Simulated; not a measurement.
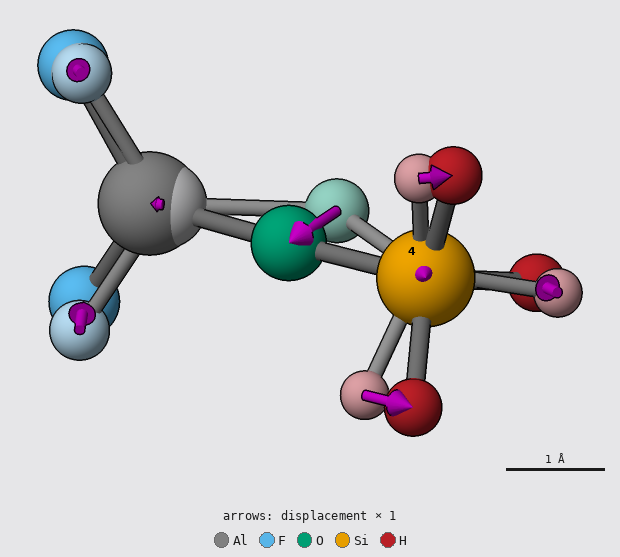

This is a relaxation of AlSiH3OF2. The starting structure is drawn faded, the final one solid; purple arrows show the displacements, at their true length. The two geometries are superimposed by the best rigid fit.

Style: ball-and-stick. Shown at a tilt.

The run prepares the start of a later molecular dynamics calculation, from a guessed geometry.

These are results of an electronic-structure code, RKS PBE0/def2-SVP, not measurements.

Input file:
```yaml
crystal:
  periodic: [false, false, false]
  atoms:
    - { symbol: Al, position_ang: [0.0, 0.0, 0.0] }
    - { symbol: F, position_ang: [0.0, 0.0, 1.69] }
    - { symbol: O, position_ang: [1.5415, 0.0, -0.89] }
    - { symbol: Si, position_ang: [2.3874, -1.376, -1.352] }
    - { symbol: H, position_ang: [1.4599, -2.3514, -1.9176] }
    - { symbol: H, position_ang: [3.3882, -1.0195, -2.3535] }
    - { symbol: H, position_ang: [3.0504, -1.9546, -0.187] }
    - { symbol: F, position_ang: [-1.4635, 0.0, -0.845] }
basis:
  gaussian: { orbitals: def2-SVP }
hamiltonian:
  xc: pbe0
relax:
  f_tol: 0.02
  max_steps: 40
output:
  orbitals: {}
```

Launched with:
```bash
dft run input.yaml --threads 2 --pin off --max-ram 3072MiB --backend cpu --events-out ev --progress --plain --runs-dir out
```

What did the optimiser do to the structure, and how much energy did it gain?

The largest move after the best rigid fit is that of O3, 0.87 Å. By element the largest moves are O 0.87 Å, H 0.65 Å, F 0.56 Å, Si 0.16 Å, Al 0.14 Å. Some distances before and after: Al1–O3 1.780 → 1.669 Å, Al1–F2 1.690 → 1.649 Å, Si4–H5 1.460 → 1.493 Å, O3–Si4 1.680 → 1.652 Å. Among the angles between lasting bonds that change: Al1–O3–Si4 125.0° → 178.1°, F2–Al1–F8 120.0° → 117.7°. After 8 accepted moves (10 points after the start) the energy has fallen by 36.1 kJ/mol. The largest force component goes from 1.8 to 0.0041 eV/Å. The line search rejected the trial steps at points 2, 9 of the run, counted from 0. The run took 21 s on 2 threads of Arm Neoverse V2, on a shared host, peak memory 0.16 GiB.
